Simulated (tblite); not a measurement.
# Geometry relaxation of C₆H₁₄BNSi (part 1 of 2)

- system: C₆H₁₄BNSi, SMILES CB(C)N(C)[SiH2]C1C=C1
- method: GFN2-xTB geometry optimisation, gas phase (tblite 0.8.0)

It belongs to a series of runs on one base structure; here: constitutional isomer.

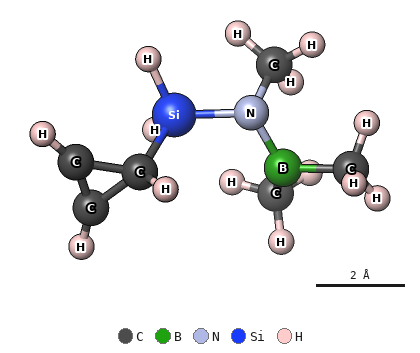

The structure as given in the input (ball-and-stick view, seen at a tilt).

**Input file**
```
{"job": {"kind": "relax", "xc": "GFN2-xTB", "basis": "xTB"}, "charge": 0, "multiplicity": 1}
C      1.508700    -1.329000     0.830000
B      1.220800     0.196400     0.455000
C      2.561700     1.091000     0.552700
N      0.345100     0.608000    -0.724600
C      1.028600     0.156000    -1.909500
Si    -1.287100    -0.068200    -0.701100
C     -2.304900     0.572400     0.730500
C     -3.757000     0.348400     0.530100
C     -3.171900    -0.403300     1.457600
H      2.412800    -1.634300     0.284800
H      0.680800    -2.001600     0.513500
H      1.678100    -1.456200     1.916800
H      2.868800     1.338200    -0.486800
H      3.340900     0.600000     1.130600
H      2.332100     2.093100     1.020700
H      0.250800    -0.113900    -2.635000
H      1.686600    -0.702700    -1.648900
H      1.689400     0.954500    -2.293800
H     -2.022500     0.341700    -1.903300
H     -1.284200    -1.548600    -0.555800
H     -1.975400     1.496100     1.239600
H     -4.639900     0.650400    -0.043900
H     -3.166900    -1.161500     2.250900
```

The first line tells a small driver script what to run in tblite; the rest is the geometry in Å.

Launch command:
```bash
OMP_NUM_THREADS=1 python <driver script> task.json out
```

**Log**
```
step      E/eV     max force
  0    -700.48377    2.543
  1    -700.81250    1.576
  2    -700.96194    1.300
  3    -701.01645    1.845
  4    -701.06520    0.409
  5    -701.10131    0.425
  6    -701.14937    0.884
  7    -701.20507    0.994
  8    -701.26053    0.647
  9    -701.30109    0.429
 10    -701.32829    0.375
 11    -701.35018    0.442
 12    -701.37572    0.443
 13    -701.40469    0.412
 14    -701.43361    0.366
 15    -701.45914    0.390
 16    -701.48157    0.377
 17    -701.50137    0.305
 18    -701.51813    0.271
 19    -701.53241    0.297
 20    -701.54665    0.312
 21    -701.56433    0.282
 22    -701.58864    0.377
 23    -701.62180    0.413
 24    -701.66098    0.417
 25    -701.69387    0.308
 26    -701.71386    0.305
 27    -701.72803    0.299
 28    -701.74062    0.314
 29    -701.75131    0.341
 30    -701.76501    0.267
 31    -701.78181    0.257
 32    -701.79023    0.263
 33    -701.80283    0.251
 34    -701.81135    0.239
 35    -701.81905    0.166
 36    -701.82685    0.237
 37    -701.83836    0.294
 38    -701.85446    0.301
 39    -701.87320    0.288
 40    -701.88876    0.273
 41    -701.89989    0.278
 42    -701.90879    0.264
 43    -701.91809    0.340
 44    -701.92971    0.257
 45    -701.94607    0.229
 46    -701.95424    0.233
 47    -701.96780    0.237
 48    -701.98251    0.261
 49    -701.99886    0.266
 50    -702.01149    0.246
 51    -702.02218    0.288
 52    -702.03337    0.349
 53    -702.04564    0.355
 54    -702.05591    0.270
 55    -702.06267    0.156
 56    -702.06718    0.134
 57    -702.07049    0.168
 58    -702.07319    0.141
 59    -702.07543    0.112
 60    -702.07731    0.086
 61    -702.07950    0.117
 62    -702.08187    0.143
 63    -702.08423    0.115
 64    -702.08672    0.102
 65    -702.08944    0.104
 66    -702.09205    0.091
 67    -702.09398    0.085
 68    -702.09540    0.078
 69    -702.09708    0.104
 70    -702.09968    0.116
 71    -702.10327    0.125
 72    -702.10703    0.138
 73    -702.11020    0.118
 74    -702.11314    0.129
 75    -702.11674    0.165
 76    -702.12108    0.144
 77    -702.12544    0.161
 78    -702.12948    0.138
 79    -702.13415    0.209
 80    -702.14001    0.263
 81    -702.14769    0.215
 82    -702.15419    0.173
 83    -702.15785    0.142
 84    -702.16060    0.125
 85    -702.16409    0.101
 86    -702.16625    0.094
 87    -702.16831    0.089
 88    -702.16974    0.086
 89    -702.17151    0.104
 90    -702.17375    0.093
 91    -702.17590    0.094
 92    -702.17768    0.086
 93    -702.17872    0.067
 94    -702.17969    0.055
 95    -702.18053    0.057
 96    -702.18146    0.067
 97    -702.18230    0.069
 98    -702.18321    0.069
 99    -702.18410    0.071
100    -702.18491    0.072
101    -702.18552    0.058
102    -702.18602    0.050
103    -702.18641    0.049
104    -702.18674    0.034
105    -702.18702    0.039
106    -702.18734    0.040
107    -702.18771    0.074
108    -702.18811    0.045
109    -702.18855    0.042
110    -702.18891    0.039
111    -702.18932    0.039
112    -702.18966    0.031
113    -702.18989    0.030
114    -702.19008    0.031
115    -702.19029    0.033
116    -702.19057    0.037
117    -702.19088    0.046
118    -702.19118    0.044
119    -702.19148    0.038
120    -702.19184    0.043
121    -702.19226    0.047
122    -702.19267    0.046
123    -702.19301    0.039
124    -702.19328    0.037
125    -702.19354    0.037
126    -702.19387    0.045
127    -702.19431    0.053
128    -702.19484    0.051
129    -702.19528    0.050
130    -702.19560    0.033
131    -702.19578    0.029
132    -702.19597    0.029
133    -702.19611    0.021
134    -702.19624    0.023
135    -702.19633    0.018
136    -702.19640    0.017
137    -702.19645    0.018
138    -702.19651    0.020
139    -702.19658    0.018
140    -702.19665    0.017
141    -702.19669    0.011
142    -702.19673    0.010
143    -702.19675    0.010
144    -702.19678    0.009
```

**Trajectory as extended XYZ (Å, eV, eV/Å), 21 of the 145 frames kept, from step=0 to step=144**
```
23
Properties=species:S:1:pos:R:3:forces:R:3 step=0 energy=-700.48377
C     1.5087   -1.3290    0.8300   -1.1290  -0.1790   0.3430
B     1.2208    0.1964    0.4550    1.5260   0.4740  -1.9250
C     2.5617    1.0910    0.5527   -1.1270   1.2600   0.3490
N     0.3451    0.6080   -0.7246   -1.1640  -1.3180   1.8370
C     1.0286    0.1560   -1.9095    0.5930  -0.0610  -0.3560
Si   -1.2871   -0.0682   -0.7011    0.6610   0.2800   0.3050
C    -2.3049    0.5724    0.7305    1.1270   0.7270  -0.1470
C    -3.7570    0.3484    0.5301   -0.6900  -1.0770   1.2990
C    -3.1719   -0.4033    1.4576   -1.2440   0.4160  -0.5000
H     2.4128   -1.6343    0.2848   -0.2760   0.0650   0.4180
H     0.6808   -2.0016    0.5135    0.6390   0.2750   0.3870
H     1.6781   -1.4562    1.9168    0.0150  -0.0970  -0.6770
H     2.8688    1.3382   -0.4868    0.1050  -0.2820   0.9170
H     3.3409    0.6000    1.1306    0.0780   0.2730  -0.2570
H     2.3321    2.0931    1.0207    0.4070  -0.9390  -0.3650
H     0.2508   -0.1139   -2.6350    0.7830   0.0050  -0.1290
H     1.6866   -0.7027   -1.6489   -0.5080   0.2570  -0.6950
H     1.6894    0.9545   -2.2938   -0.3570  -0.2360  -0.0670
H    -2.0225    0.3417   -1.9033    0.2280  -0.0680  -0.1740
H    -1.2842   -1.5486   -0.5558   -0.1680   0.1400  -0.2580
H    -1.9754    1.4961    1.2396   -0.2300  -0.3440  -0.0370
H    -4.6399    0.6504   -0.0439    0.8710  -0.3630   0.6450
H    -3.1669   -1.1615    2.2509   -0.1400   0.7920  -0.9110
23
Properties=species:S:1:pos:R:3:forces:R:3 step=7 energy=-701.20507
C     1.4788   -1.3231    0.8427    0.0620  -0.1980   0.1600
B     1.3393    0.1478    0.3284   -0.1390   0.5400   0.0600
C     2.5512    1.1494    0.5673   -0.0240   0.0410  -0.0780
N     0.3249    0.4435   -0.6872    0.0790  -0.0660   0.2000
C     1.0268    0.1557   -1.9213    0.1830  -0.1700  -0.4470
Si   -1.3095   -0.0914   -0.6699    0.3320  -0.0050  -0.1100
C    -2.3070    0.6011    0.7421    0.0500  -0.0790   0.0120
C    -3.7875    0.3686    0.5920    0.1650  -0.6290   0.6820
C    -3.1831   -0.3723    1.4853   -0.7300   0.4050  -0.5400
H     2.3867   -1.6638    0.3529    0.1610  -0.3030  -0.0390
H     0.6730   -1.9922    0.5565   -0.0140   0.0320   0.0530
H     1.6677   -1.4418    1.9010   -0.0340   0.0590   0.2220
H     2.9519    1.3696   -0.4239    0.0510   0.2190   0.1390
H     3.3513    0.6663    1.1231    0.0010   0.1250   0.1380
H     2.3282    2.1120    1.0482   -0.0570  -0.4210  -0.2210
H     0.3320   -0.1060   -2.7059   -0.2510   0.1140  -0.2160
H     1.6670   -0.7238   -1.7933    0.1530   0.0840  -0.1760
H     1.6353    0.9939   -2.2669   -0.0060   0.0380   0.1250
H    -1.9285    0.3263   -1.9326    0.0600   0.0480  -0.1140
H    -1.3565   -1.5616   -0.6240   -0.2690  -0.1780  -0.0330
H    -2.0033    1.4926    1.2741    0.1280   0.1830   0.0680
H    -4.6390    0.6221    0.0036    0.0960  -0.0010   0.2030
H    -3.2044   -1.1459    2.2180    0.0030   0.1600  -0.0880
23
Properties=species:S:1:pos:R:3:forces:R:3 step=14 energy=-701.43361
C     1.5212   -1.3274    0.9198   -0.0820  -0.3370   0.1160
B     1.4116    0.1107    0.2929    0.0130  -0.1560  -0.1900
C     2.5819    1.1498    0.5417   -0.0270   0.2720   0.0340
N     0.3902    0.2632   -0.7368   -0.1090  -0.0650   0.0370
C     1.0313    0.1471   -2.0398    0.1580   0.1100  -0.0110
Si   -1.2889   -0.1459   -0.6721   -0.0020  -0.0680  -0.1370
C    -2.3147    0.5688    0.7514    0.1160   0.0070  -0.2060
C    -3.8147    0.3800    0.6365    0.1480  -0.1840   0.1550
C    -3.2237   -0.3555    1.5235   -0.0720   0.0670  -0.2140
H     2.3794   -1.8201    0.4572    0.1420   0.1250   0.1240
H     0.6760   -1.9459    0.6466   -0.2730  -0.0830   0.0900
H     1.6523   -1.4002    1.9922    0.1270   0.0970   0.1350
H     3.0596    1.5155   -0.3630    0.0090  -0.1630  -0.1480
H     3.3583    0.7589    1.1924    0.0490  -0.1230  -0.0330
H     2.2253    2.0560    1.0227   -0.2570   0.0740   0.1170
H     0.2987   -0.0053   -2.8333    0.1140   0.0650   0.1510
H     1.7375   -0.6941   -2.0417   -0.1980   0.0010  -0.1280
H     1.6113    1.0443   -2.2389    0.0230   0.1920  -0.1790
H    -1.7932    0.3427   -1.9756   -0.0230   0.0600   0.1310
H    -1.5725   -1.6082   -0.6902    0.0350   0.0890   0.0620
H    -1.9905    1.4712    1.2713    0.0940  -0.0460  -0.0620
H    -4.6929    0.6479    0.1058    0.0110   0.1080  -0.0030
H    -3.2484   -1.1266    2.2474    0.0020  -0.0440   0.1570
23
Properties=species:S:1:pos:R:3:forces:R:3 step=22 energy=-701.58864
C     1.5120   -1.3729    1.0306   -0.0560  -0.0530   0.1530
B     1.4430    0.0057    0.2681   -0.0960  -0.1120  -0.3400
C     2.5314    1.1250    0.5198    0.0730   0.1030   0.0850
N     0.4703    0.1296   -0.7950   -0.3370  -0.1130  -0.1250
C     1.0576    0.2301   -2.1303   -0.0810  -0.0670   0.0400
Si   -1.2409   -0.2031   -0.7262   -0.1670  -0.0810  -0.1310
C    -2.2740    0.4998    0.6979    0.2060   0.0420  -0.0690
C    -3.7829    0.3634    0.6418    0.2310   0.0020   0.0930
C    -3.1876   -0.3892    1.5100   -0.0440   0.2430  -0.0300
H     2.3844   -1.9038    0.6326   -0.1970   0.0010  -0.0380
H     0.6266   -1.9839    0.8547    0.1510  -0.0190   0.0630
H     1.6883   -1.3128    2.0976   -0.0460   0.0780   0.1910
H     3.0385    1.5204   -0.3545   -0.1640  -0.0050  -0.1780
H     3.3145    0.8075    1.1949    0.1180  -0.1360   0.2050
H     2.0340    1.9689    0.9977   -0.0110   0.0670  -0.0320
H     0.2735    0.1601   -2.8820    0.0520   0.1200  -0.0100
H     1.7235   -0.6319   -2.2833    0.0150   0.3010  -0.0550
H     1.6119    1.1635   -2.2823   -0.0540  -0.1900   0.1290
H    -1.7586    0.4261   -1.9704    0.1000  -0.1290   0.1470
H    -1.6587   -1.6340   -0.7041    0.2530   0.1010  -0.1530
H    -1.8991    1.3979    1.1885    0.0140   0.0180   0.1080
H    -4.6659    0.7355    0.1899   -0.0350  -0.0200  -0.1040
H    -3.2465   -1.0750    2.3141    0.0740  -0.1520   0.0470
23
Properties=species:S:1:pos:R:3:forces:R:3 step=29 energy=-701.75131
C     1.4579   -1.3884    1.1594   -0.0760   0.1470  -0.1340
B     1.3974   -0.0958    0.2247   -0.0950  -0.0600   0.0750
C     2.4536    1.0714    0.5000   -0.0950  -0.2190  -0.1110
N     0.4761   -0.0148   -0.8783   -0.0380  -0.0850   0.2180
C     1.0221    0.3004   -2.1883    0.0510   0.0660   0.0640
Si   -1.2425   -0.2627   -0.7833    0.0600  -0.0280   0.1010
C    -2.1808    0.4804    0.6873    0.1870  -0.0290  -0.0400
C    -3.6911    0.3963    0.6569    0.0350   0.1580  -0.0140
C    -3.1191   -0.3549    1.5336    0.2370  -0.0680   0.0320
H     2.3167   -1.9489    0.7691   -0.1120   0.0170   0.1680
H     0.5996   -2.0633    1.1083    0.0960   0.2570   0.0260
H     1.6781   -1.1603    2.2043   -0.0710  -0.0860  -0.1580
H     2.9025    1.4604   -0.4103    0.1150   0.0280   0.0990
H     3.2444    0.7897    1.1963   -0.0630   0.0260  -0.1620
H     1.9083    1.8978    0.9553    0.0180   0.0390   0.0080
H     0.2422    0.3478   -2.9439    0.0000   0.0220   0.0520
H     1.7251   -0.4776   -2.4726    0.0760  -0.2320  -0.1300
H     1.5762    1.2313   -2.1946   -0.0010   0.3370   0.0540
H    -1.7520    0.4462   -1.9714   -0.0460  -0.1130  -0.0270
H    -1.5332   -1.7032   -0.8245   -0.0950  -0.0510  -0.0650
H    -1.7582    1.3660    1.1720   -0.0090  -0.0840  -0.0440
H    -4.5609    0.7708    0.1922   -0.1920   0.0850  -0.1340
H    -3.1669   -1.0616    2.3180    0.0170  -0.1270   0.1210
23
Properties=species:S:1:pos:R:3:forces:R:3 step=36 energy=-701.82685
C     1.4143   -1.3580    1.2234   -0.0980  -0.0060  -0.0300
B     1.3729   -0.1500    0.1928    0.1490  -0.0360   0.0670
C     2.4005    1.0318    0.4517    0.0880  -0.0210   0.0060
N     0.4995   -0.1299   -0.9342   -0.0170   0.0510   0.2190
C     1.0321    0.3591   -2.1960   -0.1460   0.0540  -0.0010
Si   -1.2237   -0.3423   -0.8146   -0.0190  -0.0120   0.0600
C    -2.1022    0.4450    0.6725    0.0610  -0.0280  -0.0330
C    -3.6203    0.4354    0.6881    0.0510  -0.0340  -0.1080
C    -3.0522   -0.3442    1.5458    0.1400  -0.0880   0.0040
H     2.2506   -1.9940    0.9146   -0.1060   0.0370   0.0050
H     0.5290   -1.9859    1.2331   -0.0840  -0.0010  -0.0320
H     1.6357   -1.0633    2.2481   -0.0660   0.0720  -0.0510
H     2.8829    1.4536   -0.4242    0.0370  -0.0210  -0.0150
H     3.1772    0.7459    1.1550    0.0620   0.0700   0.0220
H     1.8298    1.8408    0.9106    0.0590   0.0330   0.0330
H     0.2241    0.4810   -2.9046   -0.0840   0.0260  -0.2200
H     1.7336   -0.3692   -2.6075    0.0460   0.0020   0.0510
H     1.5389    1.3166   -2.0972    0.0410   0.0360   0.0660
H    -1.7561    0.3700   -1.9804   -0.0730   0.0150  -0.1600
H    -1.5535   -1.7646   -0.9335   -0.0540  -0.1240   0.0680
H    -1.6320    1.3134    1.1433    0.0310  -0.0870  -0.0530
H    -4.4891    0.8001    0.2007   -0.0030   0.0770   0.0370
H    -3.0967   -1.0644    2.3225   -0.0150  -0.0150   0.0640
23
Properties=species:S:1:pos:R:3:forces:R:3 step=43 energy=-701.91809
C     1.2714   -1.3003    1.2762    0.0520   0.0520  -0.0290
B     1.3559   -0.1798    0.1708   -0.0540   0.2370  -0.0200
C     2.4151    0.9862    0.4079    0.1140   0.0070   0.0600
N     0.4726   -0.1453   -0.9380    0.1170   0.1320  -0.2910
C     0.9827    0.4717   -2.1585    0.0200  -0.0140  -0.0580
Si   -1.2308   -0.4839   -0.9006   -0.0220   0.0250   0.1530
C    -1.9583    0.3546    0.6237   -0.2220  -0.0450   0.0310
C    -3.4765    0.4228    0.6931   -0.0120   0.1530   0.0050
C    -2.9149   -0.3831    1.5328   -0.0740  -0.0310   0.1060
H     2.0677   -2.0160    1.0681   -0.0520  -0.0820   0.0220
H     0.3358   -1.8449    1.3006   -0.0910  -0.0520   0.0240
H     1.4842   -0.8978    2.2614   -0.0910  -0.0500   0.1350
H     2.9049    1.3983   -0.4720    0.0010  -0.0630   0.0860
H     3.1954    0.7111    1.1154   -0.0100  -0.0090  -0.0270
H     1.8513    1.8029    0.8713    0.1120  -0.0280  -0.0640
H     0.1945    0.6387   -2.8924    0.0320   0.0220   0.1310
H     1.7185   -0.1947   -2.6180    0.0320   0.0700   0.0180
H     1.4645    1.4215   -1.9246   -0.0990  -0.0310  -0.1940
H    -1.8352    0.1819   -2.0659    0.0480  -0.0290  -0.0740
H    -1.5792   -1.9087   -0.9930    0.0970  -0.0240   0.0700
H    -1.4112    1.1940    1.0729   -0.0700  -0.1920  -0.1270
H    -4.3309    0.8737    0.2401    0.1430  -0.0950   0.1440
H    -2.9826   -1.0760    2.3386    0.0310   0.0470  -0.1020
23
Properties=species:S:1:pos:R:3:forces:R:3 step=50 energy=-702.01149
C     1.1075   -1.2299    1.2979    0.0160   0.0370   0.0930
B     1.3114   -0.1179    0.1833   -0.0650  -0.0040  -0.0430
C     2.4722    0.9595    0.3984   -0.0220  -0.0450  -0.0060
N     0.4581   -0.0610   -0.9479    0.0700  -0.0030  -0.1550
C     0.9613    0.5762   -2.1613   -0.0070   0.0430   0.0450
Si   -1.2158   -0.5782   -0.9458    0.0870  -0.0240  -0.0810
C    -1.9245    0.2508    0.5815    0.0520   0.0380   0.0420
C    -3.4035    0.4543    0.7662   -0.1240  -0.1840  -0.0590
C    -2.8640   -0.4097    1.5637    0.0070  -0.0740  -0.0830
H     1.8565   -2.0077    1.1542    0.0740  -0.0160  -0.0600
H     0.1456   -1.7357    1.3003   -0.0540   0.1130  -0.0950
H     1.2831   -0.8384    2.2964   -0.0330   0.0390   0.0800
H     2.9709    1.2958   -0.5080    0.0110  -0.0580   0.0520
H     3.2455    0.6349    1.0928   -0.0680  -0.0440  -0.0180
H     2.0046    1.8430    0.8441    0.0720  -0.0560  -0.0410
H     0.1582    0.7203   -2.8835    0.1130  -0.1140  -0.0130
H     1.7452   -0.0528   -2.6036   -0.1690   0.1570  -0.0240
H     1.3859    1.5590   -1.9434   -0.0360  -0.0870  -0.0080
H    -1.8465   -0.0284   -2.1647    0.0980  -0.0520   0.0840
H    -1.4515   -2.0284   -0.9492    0.1250  -0.0170  -0.0160
H    -1.2765    1.0245    0.9823    0.0770   0.1820   0.1470
H    -4.2357    0.9269    0.3126   -0.1320   0.0940   0.1560
H    -2.8928   -1.1300    2.3437   -0.0950   0.0750   0.0060
23
Properties=species:S:1:pos:R:3:forces:R:3 step=58 energy=-702.07319
C     1.0297   -1.1728    1.3057   -0.0230   0.0040   0.0270
B     1.2923   -0.0746    0.1888    0.0180  -0.0180  -0.0440
C     2.5069    0.9330    0.3933    0.0410  -0.0200  -0.0170
N     0.4701   -0.0309   -0.9616    0.0470   0.0310  -0.0480
C     0.9482    0.6239   -2.1731    0.0090  -0.0070   0.0140
Si   -1.1814   -0.6129   -0.9381    0.0770   0.0060  -0.1030
C    -1.9193    0.2350    0.5750   -0.0050  -0.0580   0.0020
C    -3.4028    0.4278    0.7688   -0.0470  -0.0350   0.1280
C    -2.8552   -0.4470    1.5482   -0.0360   0.0260  -0.0140
H     1.7587   -1.9707    1.1624    0.0370  -0.0130   0.0090
H     0.0503   -1.6368    1.2458   -0.0340  -0.0020   0.0060
H     1.1662   -0.8182    2.3255    0.0260   0.0870  -0.0390
H     3.0268    1.2062   -0.5201    0.0480  -0.0280  -0.0260
H     3.2474    0.5498    1.0907    0.0170  -0.0140   0.0190
H     2.1293    1.8626    0.8232   -0.0160  -0.0270  -0.0130
H     0.1514    0.7044   -2.9100    0.0140   0.0040   0.0350
H     1.7572    0.0384   -2.6191   -0.0040   0.0220   0.0260
H     1.3275    1.6268   -1.9676   -0.0660  -0.0460   0.0380
H    -1.7992   -0.1532   -2.1906   -0.0260   0.0170   0.0280
H    -1.2864   -2.0789   -0.9217    0.0240   0.0080   0.0300
H    -1.2628    0.9963    1.0017   -0.0470   0.0670   0.0230
H    -4.2541    0.9653    0.4381   -0.0460   0.0360  -0.0490
H    -2.9054   -1.1465    2.3447   -0.0070  -0.0390  -0.0310
23
Properties=species:S:1:pos:R:3:forces:R:3 step=65 energy=-702.08944
C     1.0104   -1.1473    1.3074   -0.0100  -0.0020   0.0530
B     1.3151   -0.0926    0.1635   -0.0530  -0.0210  -0.0130
C     2.5418    0.8981    0.3753    0.0050  -0.0090  -0.0150
N     0.4875   -0.0487   -0.9800   -0.0780   0.0440   0.0110
C     0.9455    0.6409   -2.1767   -0.0100   0.0310   0.0430
Si   -1.1708   -0.6189   -0.9403   -0.0110   0.0410  -0.0610
C    -1.9363    0.2232    0.5728   -0.0180   0.0260  -0.0190
C    -3.4206    0.4202    0.7882    0.0060  -0.0640  -0.0070
C    -2.8628   -0.4644    1.5505   -0.0910   0.0180  -0.0470
H     1.7237   -1.9647    1.2007    0.0360  -0.0120   0.0830
H     0.0204   -1.5921    1.2571    0.0220   0.0250   0.0140
H     1.1426   -0.7379    2.3080    0.0380  -0.0250  -0.0340
H     3.0861    1.1626   -0.5259    0.0340  -0.0280  -0.0500
H     3.2617    0.5237    1.0982    0.0190  -0.0530  -0.0010
H     2.1537    1.8296    0.7903   -0.0070   0.0290  -0.0280
H     0.1485    0.7171   -2.9121    0.0020  -0.0430  -0.0150
H     1.7784    0.0957   -2.6266   -0.0010   0.0220  -0.0050
H     1.2800    1.6495   -1.9381    0.0320   0.0540   0.0020
H    -1.8062   -0.1741   -2.1946    0.0330  -0.0120   0.0920
H    -1.2304   -2.0874   -0.9055   -0.0250   0.0180   0.0110
H    -1.2975    0.9975    1.0026    0.0630   0.0110   0.0150
H    -4.2626    0.9833    0.4670    0.0110  -0.0650   0.0120
H    -2.9130   -1.1864    2.3286    0.0030   0.0150  -0.0420
```

Run time: the GFN2-xTB geometry optimisation behind this (23 atoms in its input) needed 2.4 s of wall time on one thread of Arm Neoverse N1, with a peak memory of 0.18 GiB. The host was shared, so the time is rough.
